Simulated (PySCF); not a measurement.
## NMR shielding calculation, with input and output: C₄H₉FSi

C₄H₉FSi, computed with GIAO PBE0/pcSseg-1 NMR shielding, non-relativistic, gas phase (PySCF 2.14.0).

The geometry comes from this level: GFN2-xTB. Figures and captions count atoms from 1; the log counts them from 0 in places.

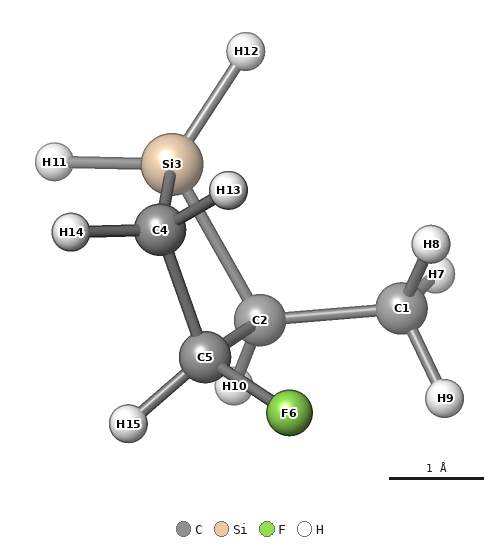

The structure as given in the input (ball-and-stick view, seen at a tilt; atoms are numbered from 1 in the order of the input). Bond lengths as drawn: C–C 1.52 to 1.54 Å, C–F 1.38 Å, C–H 1.09 Å, C–Si 1.91 to 1.92 Å and H–Si 1.46 Å.

The input:
```
{"job": {"kind": "nmr", "xc": "PBE0", "basis": "pcSseg-1"}, "charge": 0, "multiplicity": 1}
C     -1.698202     0.200397    -0.499374
C     -0.597904     0.194769     0.554218
Si     0.925573     1.286617     0.128542
C      1.509145    -0.488865    -0.271348
C      0.296858    -1.060019     0.472615
F     -0.287627    -2.123966    -0.180430
H     -2.246086     1.139743    -0.467008
H     -1.279151     0.077777    -1.495662
H     -2.397434    -0.616744    -0.328008
H     -1.053830     0.306169     1.539249
H      1.576937     1.898272     1.285844
H      0.775877     2.213446    -0.988864
H      1.441537    -0.734708    -1.329521
H      2.467379    -0.850945     0.091060
H      0.562515    -1.433953     1.466776
```

The first line tells a small driver script what to run in PySCF; the rest is the geometry in Å.

Run on 1 CPU thread, shared host.

Run as:
```bash
OMP_NUM_THREADS=1 python <driver script> task.json out
```

The program's output:
```
coarse grid: 12640 points
cycle   1  E = -546.5948704905  dE =  5.569e-01  |g| = 5.623e-01  |ddm| = 3.333e+00
cycle   2  E = -546.5570384869  dE =  3.783e-02  |g| = 7.348e-01  |ddm| = 1.036e+00
cycle   3  E = -546.6608429027  dE = -1.038e-01  |g| = 4.541e-02  |ddm| = 6.133e-01
cycle   4  E = -546.6610673625  dE = -2.245e-04  |g| = 2.608e-02  |ddm| = 4.693e-02
cycle   5  E = -546.6611971847  dE = -1.298e-04  |g| = 6.083e-03  |ddm| = 2.497e-02
cycle   6  E = -546.6612048627  dE = -7.678e-06  |g| = 1.584e-03  |ddm| = 7.018e-03
final grid: 116712 points
cycle   7  E = -546.7048754304  dE = -3.446e-05  |g| = 9.248e-03  |ddm| = 2.790e-02
cycle   8  E = -546.7048554267  dE =  2.000e-05  |g| = 1.322e-02  |ddm| = 1.969e-02
cycle   9  E = -546.7048967186  dE = -4.129e-05  |g| = 9.637e-04  |ddm| = 1.152e-02
cycle  10  E = -546.7048968574  dE = -1.388e-07  |g| = 3.025e-04  |ddm| = 9.046e-04
cycle  11  E = -546.7048968725  dE = -1.500e-08  |g| = 5.091e-05  |ddm| = 2.688e-04
cycle  12  E = -546.7048968729  dE = -4.839e-10  |g| = 2.069e-05  |ddm| = 6.661e-05
```

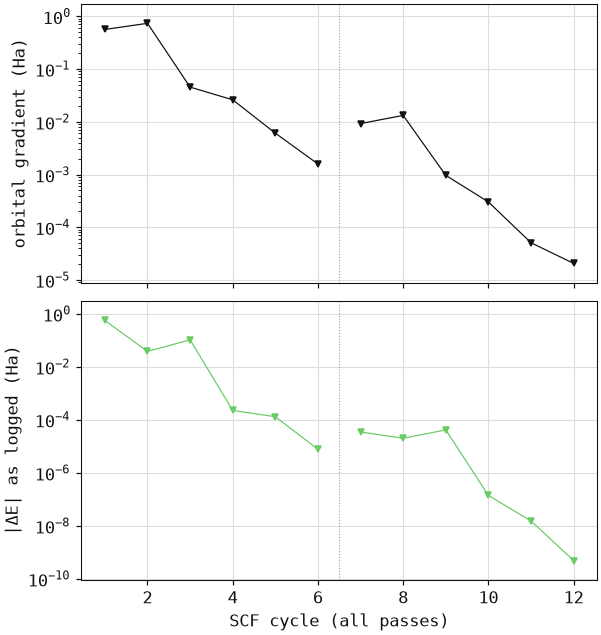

Convergence of the self-consistent field: orbital gradient and size of the energy change against the SCF cycle. The dotted line marks the change from a coarse to the final integration grid. The first 6 cycles use a coarse grid, the final grid takes over at cycle 7, and the field converges after 12 cycles in all.

```
converged SCF energy = -546.7048968729

GIAO shielding tensors (ppm)
atom      isotropic    diamagn.    paramagn.     s11        s22        s33       span
  0 C      174.273     244.773     -70.500    167.052    173.714    182.054     15.001
  1 C      156.335     253.685     -97.350    135.250    150.656    183.098     47.848
  2 Si     404.957     880.163    -475.207    352.795    411.402    450.674     97.879
  3 C      167.008     254.418     -87.410    140.669    159.277    201.078     60.410
  4 C       96.465     244.437    -147.972     61.003     82.143    146.251     85.249
  5 F      358.744     474.021    -115.277    290.076    372.646    413.510    123.434
  6 H       30.544      29.081       1.463     26.054     28.042     37.536     11.482
  7 H       30.456      30.225       0.231     26.574     29.329     35.464      8.890
  8 H       29.990      29.129       0.861     24.999     27.742     37.230     12.231
  9 H       29.551      32.205      -2.655     25.359     28.353     34.940      9.581
 10 H       27.430      29.339      -1.908     24.354     25.215     32.722      8.368
 11 H       27.581      29.282      -1.702     24.463     25.455     32.824      8.362
 12 H       29.696      30.749      -1.052     26.865     27.638     34.587      7.723
 13 H       29.715      29.960      -0.245     25.909     26.819     36.417     10.508
 14 H       26.433      31.154      -4.722     23.400     26.638     29.260      5.860
```

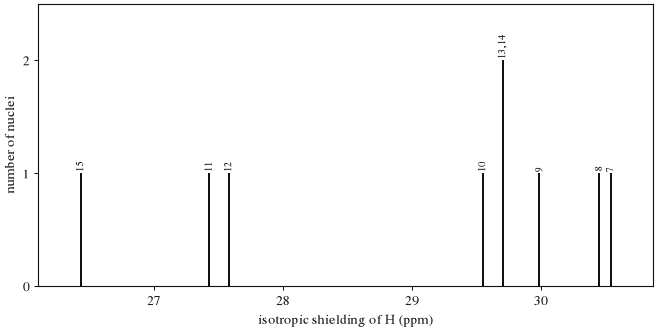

Isotropic shieldings of the hydrogen nuclei in this fixed geometry, labelled by atom number; shielding grows to the right, so chemical shift grows to the left. The least shielded is H15 (26.4 ppm), the most shielded H7 (30.5 ppm).

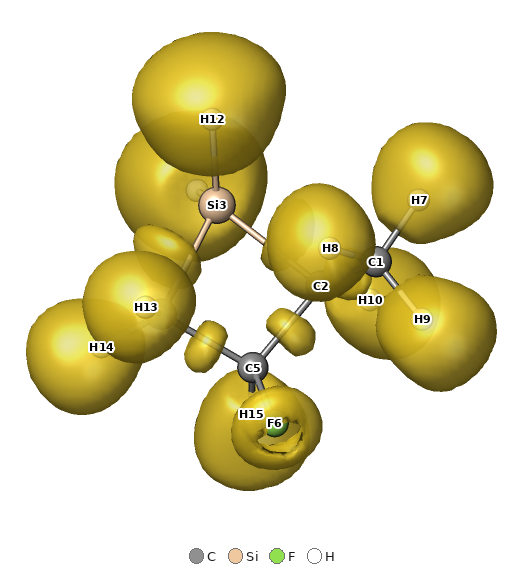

Isosurface of the ELF at 0.85 (yellow), seen at a tilt. Only the valence region is drawn (cores and ρ < 0.01 e/Å³ removed). Along the contacts the grid gives the following. C–F (1.38 Å): the ELF peaks at about 0.85 between the atoms, which marks a shared but strongly polarised pair. C–C (1.52 Å): the ELF peaks at about 0.95 between the atoms (a shared electron pair).

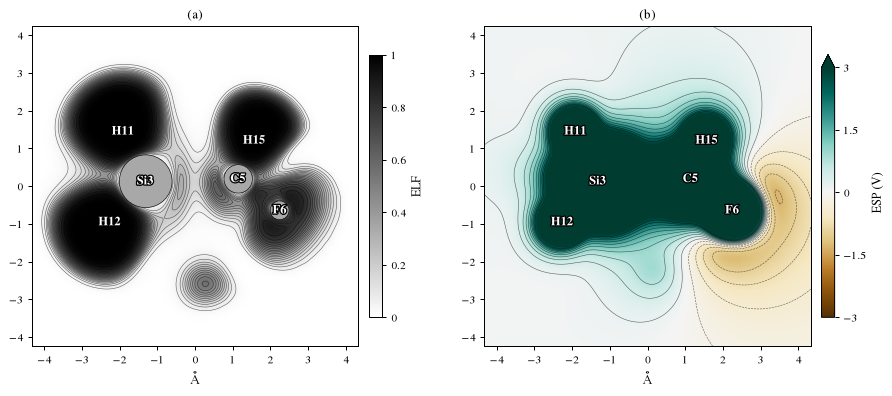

(a) electron localisation function; (b) molecular electrostatic potential on the plane of atoms F6, C5 and H15. Grey discs, where drawn, cover atomic cores. C–F (1.38 Å): the ELF peaks at about 0.85 between the atoms (a shared but strongly polarised pair). C–H (1.09 Å): the ELF climbs to about 1 towards the hydrogen, as it does in any bond to H (a covalent bond by its length). Si–H (1.46 Å): the ELF climbs to about 1 towards the hydrogen.

Results in brief:

- outcome: converged
- total energy: −546.704897 hartree
- HOMO: −7.87 eV
- LUMO: 0.30 eV
- dipole moment: 1.66 D
- isotropic shielding, C: 96.5 to 174.3 ppm
- isotropic shielding, Si: 405.0 ppm
- isotropic shielding, F: 358.7 ppm
- isotropic shielding, H: 26.4 to 30.5 ppm
- wall time: 22 s
- peak memory: 0.72 GiB

Hardware: one thread of Arm Neoverse V1. The machine was shared with other jobs.
